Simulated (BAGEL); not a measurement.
# GeSiH4O2 (SMILES [OH][Ge][O][SiH3]): RI-MP2/def2-SVP (density fitting with cc-pvqz-jkfit)

Aim: the energy change on altering one bond length of GeSiH4O2 at RI-MP2/def2-SVP (density fitting with cc-pvqz-jkfit), from 2 runs. 

Program for the calculation: BAGEL 1.2.2.

### 1 The system as given

GeSiH4O2: 8 atoms, total charge 0, spin state singlet. SMILES: `[OH][Ge][O][SiH3]`. The shape is that of a PBE0-D4/def2-TZVP optimisation. This is one conformer, not always the lowest.

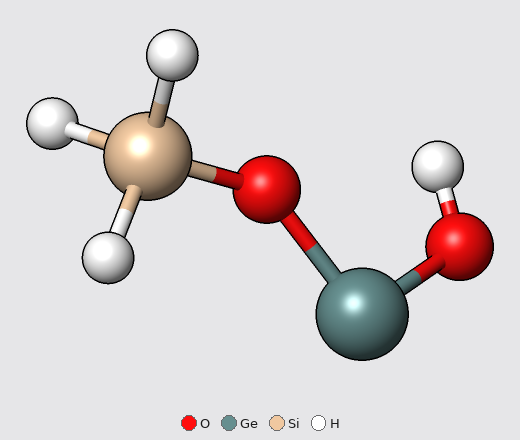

Viewed from a chosen angle; oxygen red, germanium teal, silicon light orange, hydrogen white.

### 2 The energy at RI-MP2/def2-SVP (density fitting with cc-pvqz-jkfit)

File calc.json:

```json
{ "bagel" : [

{
  "title" : "molecule",
  "basis" : "svp",
  "df_basis" : "cc-pvqz-jkfit",
  "angstrom" : true,
  "geometry" : [
    { "atom" : "O", "xyz" : [       1.410100,       2.505300,       0.149500 ] },
    { "atom" : "Ge", "xyz" : [       1.623900,       0.902600,      -0.581400 ] },
    { "atom" : "O", "xyz" : [       0.084300,       0.200200,       0.031000 ] },
    { "atom" : "Si", "xyz" : [      -0.715100,      -1.229100,      -0.056600 ] },
    { "atom" : "H", "xyz" : [       0.587200,       2.577300,       0.646600 ] },
    { "atom" : "H", "xyz" : [      -2.046000,      -1.018000,      -0.682500 ] },
    { "atom" : "H", "xyz" : [       0.048600,      -2.214700,      -0.872700 ] },
    { "atom" : "H", "xyz" : [      -0.900800,      -1.780800,       1.310300 ] }
  ]
},

{ "title" : "hf" },

{ "title" : "mp2", "ncore" : 16 }

]}
```

Command:

```console
$ BAGEL_NUM_THREADS=1 BAGEL calc.json > calc.out
```

Output:

```text
* using 1 threads per process

  ===============================================================
  ===============================================================

  *** Geometry ***

  { "atom" : "O", "xyz" : [      2.664703,      4.734331,      0.282514 ] },
  { "atom" : "Ge", "xyz" : [      3.068726,      1.705667,     -1.098687 ] },
  { "atom" : "O", "xyz" : [      0.159304,      0.378323,      0.058582 ] },
  { "atom" : "Si", "xyz" : [     -1.351343,     -2.322662,     -0.106958 ] },
  { "atom" : "H", "xyz" : [      1.109647,      4.870391,      1.221897 ] },
  { "atom" : "H", "xyz" : [     -3.866380,     -1.923741,     -1.289738 ] },
  { "atom" : "H", "xyz" : [      0.091841,     -4.185176,     -1.649164 ] },
  { "atom" : "H", "xyz" : [     -1.702265,     -3.365224,      2.476108 ] },

  Number of auxiliary basis functions:      782

  Since a DF basis is specified, we compute 2- and 3-index integrals:
    o Being stored without compression. Storage requirement is 0.060 GB

  Number of basis functions:       98
  Number of electrons      :       66

    * METHOD: MOLECULE                             0.79

  *** RHF ***

  === Nuclear Repulsion ===
   339.7826885601

      * DIIS with orbital gradients will be used.

  === RHF iteration (svp) ===
      0      -2515.64867315          0.02023406           0.30
      1      -2515.79546841          0.01644996           0.29
      2      -2515.96311163          0.00115788           0.30
      3      -2515.96501896          0.00043021           0.29
      4      -2515.96518215          0.00012913           0.29
      5      -2515.96520625          0.00004436           0.29
      6      -2515.96520918          0.00002107           0.29
      7      -2515.96520992          0.00000524           0.28
      8      -2515.96520997          0.00000238           0.28
      9      -2515.96520998          0.00000102           0.29
     10      -2515.96520998          0.00000033           0.29
     11      -2515.96520998          0.00000018           0.29
     12      -2515.96520998          0.00000007           0.29
     13      -2515.96520998          0.00000003           0.29
     14      -2515.96520998          0.00000001           0.29
     15      -2515.96520998          0.00000001           0.29
    * SCF iteration converged.

    * Permanent dipole moment:
           (    0.121706,     0.342855,     0.060934) a.u.

    * METHOD: HF                                   5.12

  *** RHF ***

  === Nuclear Repulsion ===
   339.7826885601

      * DIIS with orbital gradients will be used.

  === RHF iteration (svp) ===
      0      -2515.96520998          0.00000000           0.29
    * SCF iteration converged.

    * Permanent dipole moment:
           (    0.121706,     0.342855,     0.060934) a.u.

  === DF-MP2 calculation ===

    * freezing 16 orbitals
    * 3-index integral transformation done
    * assembly done

      MP2 correlation energy:   -0.6834852773      0.16

      MP2 total energy:       -2516.6486952544

    * METHOD: MP2                                  0.76

  ===============================================================
```

Wall time 6.9 s (1 thread of Arm Neoverse V1, shared host); peak memory 0.22 GiB.

### 3 The distorted shape at the same level

File input.json:

```json
{ "bagel" : [

{
  "title" : "molecule",
  "basis" : "svp",
  "df_basis" : "cc-pvqz-jkfit",
  "angstrom" : true,
  "geometry" : [
    { "atom" : "O", "xyz" : [       2.474780,       2.336426,       0.650201 ] },
    { "atom" : "Ge", "xyz" : [       2.688580,       0.733726,      -0.080699 ] },
    { "atom" : "O", "xyz" : [       1.148980,       0.031326,       0.531701 ] },
    { "atom" : "Si", "xyz" : [       0.349580,      -1.397974,       0.444101 ] },
    { "atom" : "H", "xyz" : [       1.651880,       2.408426,       1.147301 ] },
    { "atom" : "H", "xyz" : [      -2.046000,      -1.018000,      -0.682500 ] },
    { "atom" : "H", "xyz" : [       1.113280,      -2.383574,      -0.371999 ] },
    { "atom" : "H", "xyz" : [       0.163880,      -1.949674,       1.811001 ] }
  ]
},

{
  "title" : "hf"
},

{
  "title" : "mp2",
  "ncore" : 16
}

]}
```

Command:

```console
$ BAGEL_NUM_THREADS=1 BAGEL input.json > input.out
```

Output:

```text
* using 1 threads per process

  ===============================================================
  ===============================================================

  *** Geometry ***

  { "atom" : "O", "xyz" : [      4.676656,      4.415205,      1.228702 ] },
  { "atom" : "Ge", "xyz" : [      5.080680,      1.386541,     -0.152499 ] },
  { "atom" : "O", "xyz" : [      2.171258,      0.059198,      1.004769 ] },
  { "atom" : "Si", "xyz" : [      0.660610,     -2.641788,      0.839229 ] },
  { "atom" : "H", "xyz" : [      3.121601,      4.551266,      2.168085 ] },
  { "atom" : "H", "xyz" : [     -3.866380,     -1.923741,     -1.289738 ] },
  { "atom" : "H", "xyz" : [      2.103794,     -4.504302,     -0.702976 ] },
  { "atom" : "H", "xyz" : [      0.309688,     -3.684350,      3.422296 ] },

  Number of auxiliary basis functions:      782

  Since a DF basis is specified, we compute 2- and 3-index integrals:
    o Being stored without compression. Storage requirement is 0.060 GB

  Number of basis functions:       98
  Number of electrons      :       66

    * METHOD: MOLECULE                             0.79

  *** RHF ***

  === Nuclear Repulsion ===
   336.0777374552

      * DIIS with orbital gradients will be used.

  === RHF iteration (svp) ===
      0      -2515.50813698          0.02028037           0.30
      1      -2515.65500201          0.01654026           0.28
      2      -2515.82456311          0.00109247           0.29
      3      -2515.82644836          0.00041528           0.28
      4      -2515.82662798          0.00013606           0.28
      5      -2515.82665299          0.00004751           0.28
      6      -2515.82665674          0.00002093           0.28
      7      -2515.82665765          0.00000626           0.28
      8      -2515.82665772          0.00000214           0.28
      9      -2515.82665772          0.00000078           0.28
     10      -2515.82665772          0.00000039           0.28
     11      -2515.82665772          0.00000015           0.28
     12      -2515.82665772          0.00000005           0.28
     13      -2515.82665772          0.00000002           0.28
     14      -2515.82665772          0.00000001           0.28
    * SCF iteration converged.

    * Permanent dipole moment:
           (   -0.951682,     0.408924,    -0.378270) a.u.

    * METHOD: HF                                   4.70

  *** RHF ***

  === Nuclear Repulsion ===
   336.0777374552

      * DIIS with orbital gradients will be used.

  === RHF iteration (svp) ===
      0      -2515.82665772          0.00000000           0.28
    * SCF iteration converged.

    * Permanent dipole moment:
           (   -0.951682,     0.408924,    -0.378270) a.u.

  === DF-MP2 calculation ===

    * freezing 16 orbitals
    * 3-index integral transformation done
    * assembly done

      MP2 correlation energy:   -0.6933230761      0.15

      MP2 total energy:       -2516.5199808004

    * METHOD: MP2                                  0.73

  ===============================================================
```

Wall time 6.6 s (1 thread of Arm Neoverse V1, shared host); peak memory 0.22 GiB.

### 4 Outcome

At RI-MP2/def2-SVP (density fitting with cc-pvqz-jkfit), 16 core orbitals frozen:

| quantity | value |
| --- | --- |
| first shape: total energy | -2516.64870 Eh |
| first shape: correlation energy (16 core orbitals frozen) | -683.5 mEh |
| distorted shape: total energy | -2516.51998 Eh |
| distorted shape: correlation energy (16 core orbitals frozen) | -693.3 mEh |
| energy change with the Si4–H6 bond stretched from 1.486 to 2.674 Å | 3.502 eV |

In words: One bond (distorted shape) is far stretched, which a spin-restricted single reference describes badly; perturbation theory on it can break down and give far too much correlation. With the Si4–H6 bond stretched from 1.486 to 2.674 Å the energy rises by 3.50 eV (338 kJ/mol). The first shape isn't relaxed at this level, so the change isn't measured from a minimum. A restricted reference can't describe the breaking bond well at this length.
